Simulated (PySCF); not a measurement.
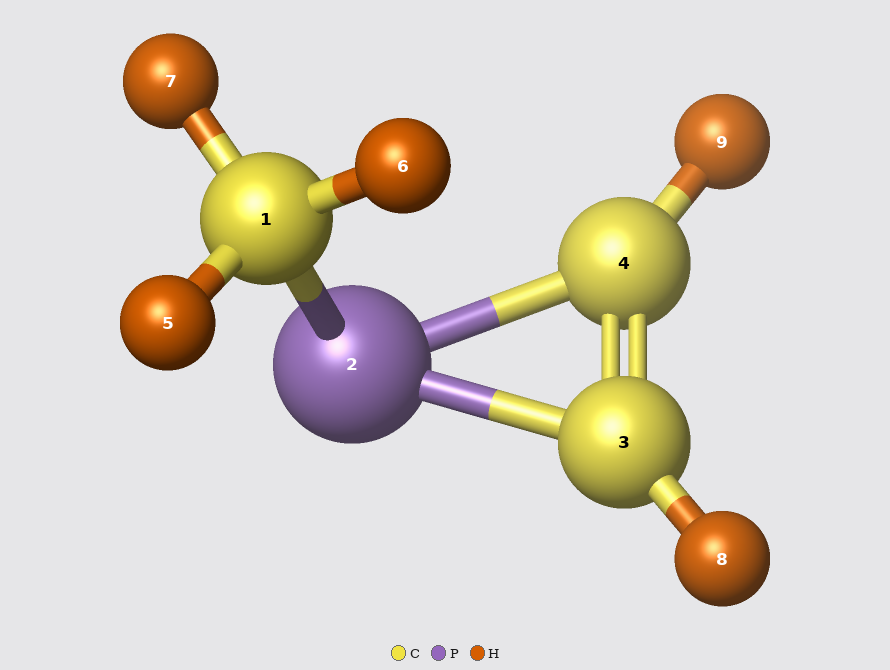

Numbered structure. The geometry was computed by an optimisation with GFN2-xTB. No frequency run is at hand to confirm it as a minimum.

List the bonds and their lengths.

```json
{"bond": "C1–P2", "length (Å)": "1.874", "order": "single"}
{"bond": "C1–H5", "length (Å)": "1.089", "order": "single"}
{"bond": "C1–H6", "length (Å)": "1.088", "order": "single"}
{"bond": "C1–H7", "length (Å)": "1.089", "order": "single"}
{"bond": "P2–C3", "length (Å)": "1.836", "order": "single"}
{"bond": "P2–C4", "length (Å)": "1.836", "order": "single"}
{"bond": "C3–C4", "length (Å)": "1.308", "order": "double"}
{"bond": "C3–H8", "length (Å)": "1.067", "order": "single"}
{"bond": "C4–H9", "length (Å)": "1.067", "order": "single"}
```

The TDDFT PBE0/def2-SVPD run behind this (9 atoms in its input) needed 5.5 s of wall time on one thread of Arm Neoverse V2, with a peak memory of 0.51 GiB. The host was shared with other jobs.
